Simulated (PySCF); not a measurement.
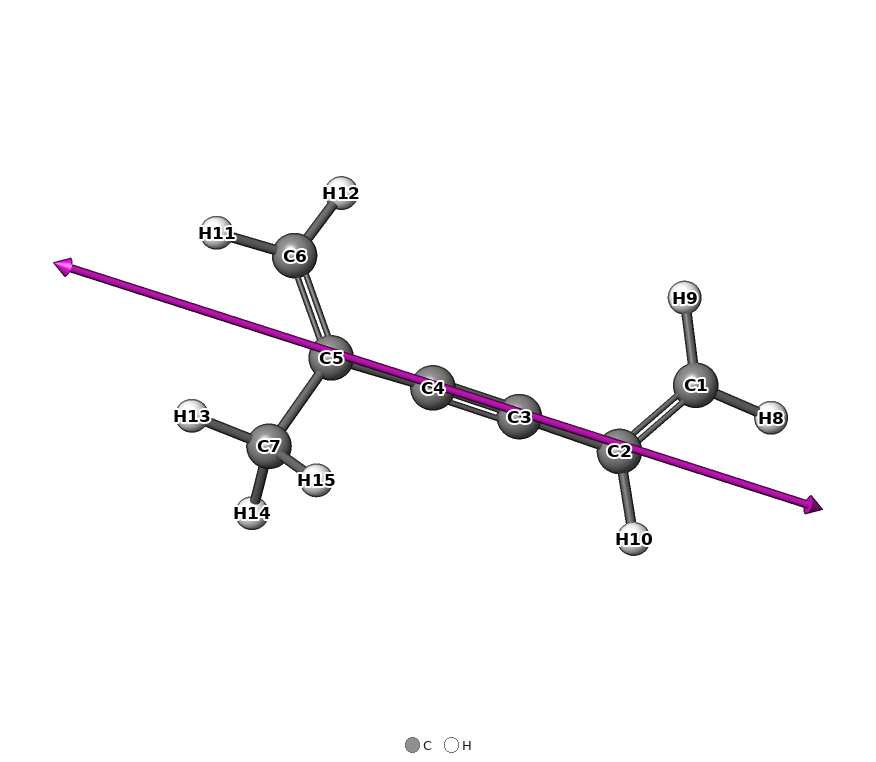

The double arrow shows the direction of the transition dipole to excited singlet state 1 (its length means nothing). Computed geometry: PBE0-D3(BJ)/def2-SVP optimisation. No frequency run is at hand to confirm it as a minimum. Properties computed with TDDFT PBE0/def2-SVPD, vertical, gas phase, core orbitals frozen in the response (PySCF 2.14.0).

How is the transition polarised?

Nearly parallel to the C3–C4 bond.

Where does the transition lie, and how strong is it?

4.61 eV (269 nm), oscillator strength 0.43, mainly HOMO → LUMO (weight 0.79); transition dipole 4.96 D.

The TDDFT PBE0/def2-SVPD run behind this (15 atoms in its input) needed 83 s (wall time) on one thread (processor not recorded).
